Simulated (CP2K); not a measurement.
# Chloroacetaldehyde: bond lengths and angles

Chloroacetaldehyde (C₂H₃ClO), its geometry optimised with PBE in CP2K. Hydrogen atoms carry no label.

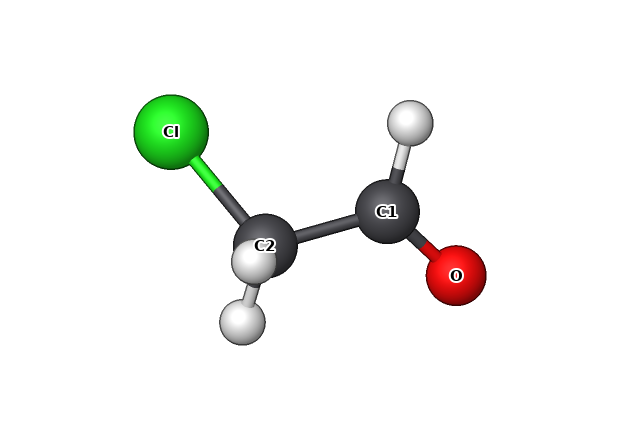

The atoms other than hydrogen don't lie in one plane. Among the bonds without hydrogen the shortest is an O–C bond with 1.217 Å, the longest a C–Cl bond with 1.797 Å.

| bond | length (Å) |
| --- | --- |
| O–C1 | 1.217 |
| C1–C2 | 1.518 |
| C2–Cl | 1.797 |

```
   angle  degrees
 O–C1–C2    122.7
C1–C2–Cl    109.8
```

Cost of the run (CP2K, relaxation, PBE, C2H3ClO, 7 atoms, basis TZV2P-MOLOPT): 66 s of wall time on 2 threads of Arm Neoverse V1, shared host.
